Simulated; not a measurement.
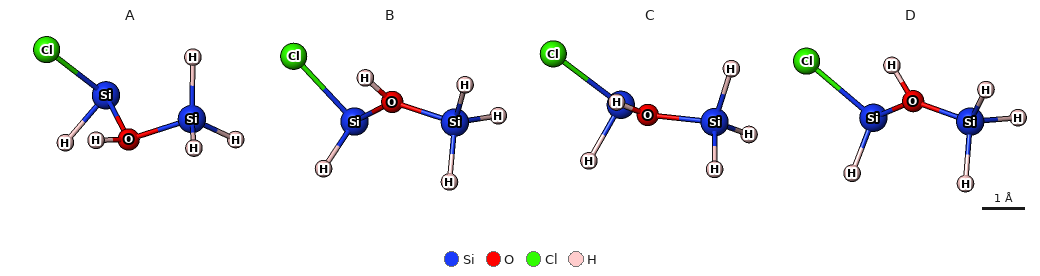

4 geometries from one relaxation of Si2H5OCl, in shuffled order. Style: ball-and-stick. Shown at a tilt.

The run was meant to prepare an end point of a later path (hydrogen shift) calculation, from a guessed geometry; whether the relaxed structure still is that end point isn't judged here.

Method: RKS r2SCAN-D4/def2-SVP. (no spin polarisation; force threshold 0.02 eV/Å; at most 50 steps)

**Order the frames from highest to lowest energy.**

D, B, C, A. They are steps 0, 6, 26, 38, at +57.2 kcal/mol, +1.74 kcal/mol, +1.15 kcal/mol relative to the last. An H atom moves most after the best rigid fit: 1.91 Å. By element the largest moves are H 1.91 Å, O 0.92 Å, Cl 0.92 Å, Si 0.71 Å. Near-neighbour distances that change, for instance: H–Si 1.864 → 2.501 Å, O–Si 1.666 → 2.035 Å, O–Si 1.607 → 1.733 Å, H–Si 1.424 → 1.528 Å. Bond angles that change, for instance: Si–O–Si 138.9° → 114.6°, Si–O–H 85.1° → 107.0°, O–Si–H 109.9° → 88.6°. After 37 accepted moves (38 points after the start) the energy has fallen by 57.2 kcal/mol. The largest force component goes from 7.7 to 0.016 eV/Å. The line search rejected the trial step at point 19 of the run, counted from 0. The run took 110 s on 2 threads of AMD EPYC 7R43 64-Core Processor (Zen 3), on a shared host, peak memory 0.16 GiB.
